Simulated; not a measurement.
GaNH5O: several calculations on one system

**1. Relaxation**

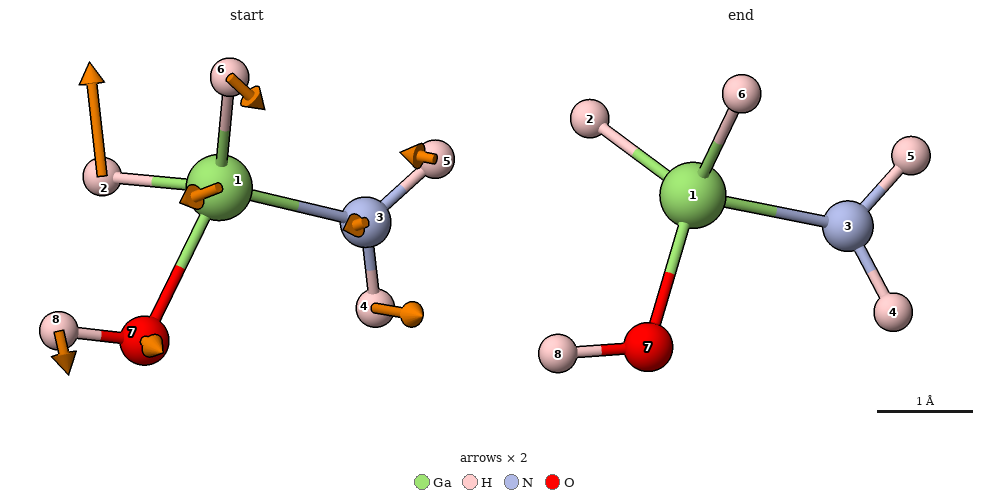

The structure of GaNH5O (multiplicity 2) before (left) and after (right) a relaxation, at one scale. The orange arrows give the displacements, magnified 2 times.

The picture is a ball-and-stick view, seen at a tilt.

The run was meant to prepare an end point of a later path (reaction) calculation, from a guessed geometry; whether the relaxed structure still is that end point isn't judged here.

Method: UKS LDA/def2-SVP.

Input
```yaml
crystal:
  periodic: [false, false, false]
  atoms:
    - { symbol: Ga, position_ang: [-0.043009, -0.064015, 0.472423] }
    - { symbol: H, position_ang: [-0.230278, -1.583953, 0.888183] }
    - { symbol: "N", position_ang: [1.503035, 0.145888, -0.499124] }
    - { symbol: H, position_ang: [2.411516, -0.001595, -0.045392] }
    - { symbol: H, position_ang: [1.589011, 0.222044, -1.518225] }
    - { symbol: H, position_ang: [-1.317213, 0.610477, -0.142384] }
    - { symbol: O, position_ang: [0.438409, 0.059993, 2.227873] }
    - { symbol: H, position_ang: [-0.29337, -0.189939, 2.823747] }
magnetization:
  spin_polarized: true
  initial_magnetization: 1
basis:
  gaussian: { orbitals: def2-SVP }
hamiltonian:
  xc: lda
relax:
  f_tol: 0.03
  max_steps: 50
```

Launched with:
```bash
dft run input.yaml --threads 2 --pin off --max-ram 3072MiB --backend cpu --events-out ev --progress --plain --runs-dir out
```

> What changed between the two?

Over 9 accepted moves (10 points after the start) the energy falls by 4.56 kcal/mol. Largest force component: 0.83 eV/Å at the start, 0.019 eV/Å at the end. The line search rejected the trial step at point 6 of the run, counted from 0. The largest move after the best rigid fit is that of H2, 0.62 Å. By element the largest moves are H 0.62 Å, Ga 0.31 Å, O 0.19 Å, N 0.18 Å. Some distances before and after: Ga1–H6 1.567 → 1.637 Å, Ga1–N3 1.838 → 1.866 Å, Ga1–O7 1.824 → 1.798 Å. Bond angles that change, for instance: H2–Ga1–O7 81.0° → 118.0°, N3–Ga1–H6 115.3° → 98.8°, H2–Ga1–H6 114.8° → 104.1°.

**2. Relaxation**

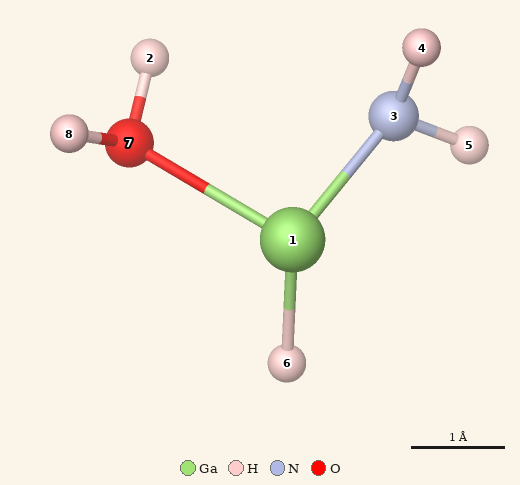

Starting structure of GaNH$_{5}$O (multiplicity 2). A ball-and-stick model, seen face on.

The run was meant to prepare an end point of a later path (reaction) calculation, from a guessed geometry; whether the relaxed structure still is that end point isn't judged here.

Computed with UKS LDA/def2-SVP.

Input
```yaml
crystal:
  periodic: [false, false, false]
  atoms:
    - { symbol: Ga, position_ang: [-0.282885, -0.545291, -0.113919] }
    - { symbol: H, position_ang: [0.886832, 0.135424, 2.287195] }
    - { symbol: "N", position_ang: [1.465093, 0.016608, -0.407258] }
    - { symbol: H, position_ang: [2.199175, -0.696725, -0.452824] }
    - { symbol: H, position_ang: [1.604568, 0.667473, -1.193329] }
    - { symbol: H, position_ang: [-1.419097, 0.494975, -0.507434] }
    - { symbol: O, position_ang: [-0.062156, -0.042169, 2.041072] }
    - { symbol: H, position_ang: [-0.333429, -0.831395, 2.553599] }
magnetization:
  spin_polarized: true
  initial_magnetization: 1
basis:
  gaussian: { orbitals: def2-SVP }
hamiltonian:
  xc: lda
relax:
  f_tol: 0.03
  max_steps: 50
output:
  orbitals: {}
```

Run as
```bash
dft run input.yaml --threads 2 --pin off --max-ram 3072MiB --backend cpu --events-out ev --progress --plain --runs-dir out
```

> What does the optimiser find from here?

The energy falls by 0.805 eV in 18 accepted moves (21 points after the start). Largest force component: 0.52 eV/Å at the start, 0.029 eV/Å at the end. The line search rejected the trial steps at points 10, 17, 18 of the run, counted from 0. H2 moves most after the best rigid fit: 1.44 Å. Largest moves by element: H 1.44 Å, Ga 0.42 Å, N 0.35 Å, O 0.26 Å. Near-neighbour distances that change, for instance: H2–N3 2.758 → 1.048 Å, H2–O7 0.996 → 1.879 Å, Ga1–O7 2.224 → 1.847 Å, Ga1–N3 1.859 → 2.105 Å. New bonds form, among them: H2–N3 (2.76 → 1.05 Å). Bonds break, among them: H2–O7 (1.00 → 1.88 Å). Among the angles between lasting bonds that change: H6–Ga1–O7 99.4° → 115.2°, N3–Ga1–H6 115.8° → 102.0°, N3–Ga1–O7 89.5° → 79.0°. Among other motions, groups turn about Ga1–O7 by about 30°, Ga1–N3 by about 25°. The run took 23 s on 2 threads of Arm Neoverse V2 (shared host), peak memory 0.14 GiB.

Step by step:

```
step  E − E(0), eV  largest force component, eV/Å      note
   0        0.0000                         0.5217          
   1       -0.0765                         0.8255          
   2       -0.1585                         0.4901          
   3       -0.2638                         0.3981          
   4       -0.3481                         0.3923          
   5       -0.3647                         0.9535          
   6       -0.3753                         0.7591          
   7       -0.3991                         0.2892          
   8       -0.4203                         0.2745          
   9       -0.5305                         1.0037          
  10       -0.5063                         3.4006  rejected
  11       -0.6675                         0.4139          
  12       -0.7320                         0.2743          
  13       -0.7756                         0.1312          
  14       -0.7883                         0.1934          
  15       -0.7915                         0.5616          
  16       -0.7989                         0.1738          
  17       -0.4681                         3.3273  rejected
  18       -0.7828                         0.4374  rejected
  19       -0.8044                         0.2147          
  20       -0.8044                         0.1803          
  21       -0.8055                         0.0286
```

Final geometry:

```xyz
8

Ga   -0.5185   -0.7035    0.1950
H     1.4923    0.1405    0.9823
N     1.4488    0.0011   -0.0551
H     2.1682   -0.6693   -0.3552
H     1.5733    0.8930   -0.5540
H    -1.3766    0.4136   -0.5869
O    -0.0724   -0.2771    1.9361
H    -0.6570   -0.5994    2.6448
```

The end point in the same view:

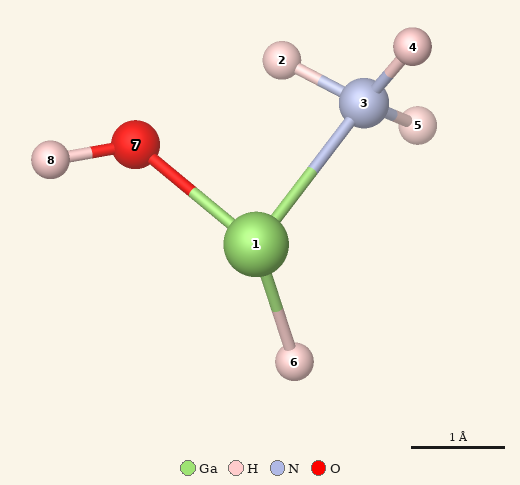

**3. Path**

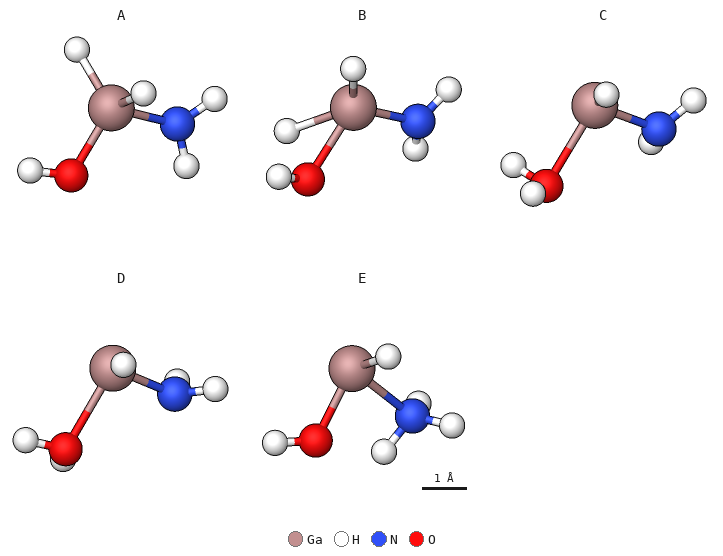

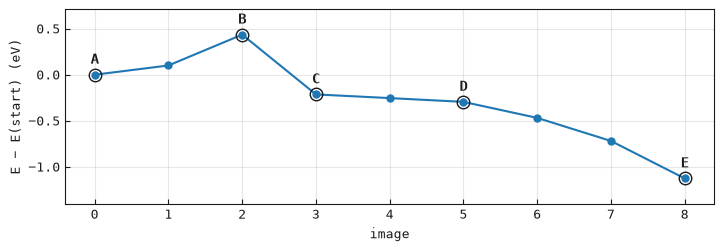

NEB run on GaNH₅O (multiplicity 2). Images are numbered from 0 (start) to 8 (end). Frames A to E are images 0, 2, 3, 5, 8. Style: ball-and-stick. Shown at a tilt.

The calculation used an electronic-structure code, UKS LDA/def2-SVP. Settings: 7 movable images; climbing image; force threshold 0.05 eV/Å; iteration limit 60; starting path through a guess of the saddle point.

Read off the barrier and say what moves.

A hydrogen atom shifts from one atom to another. Breaking: Ga–H (1.59 → 2.32 Å). Forming: H–N (2.94 → 1.05 Å). The highest point, image 2, lies 0.44 eV above the start and 1.56 eV above the end; the end is at −1.13 eV relative to the start. The band converged in 26 iterations, with a climbing image at the top. At the top, the vibrational analysis gives one imaginary mode (773i cm⁻¹), as a transition state must have.

Cost: 2.8 min on 2 threads of Arm Neoverse V2, with other jobs on the host, peak memory 0.17 GiB.
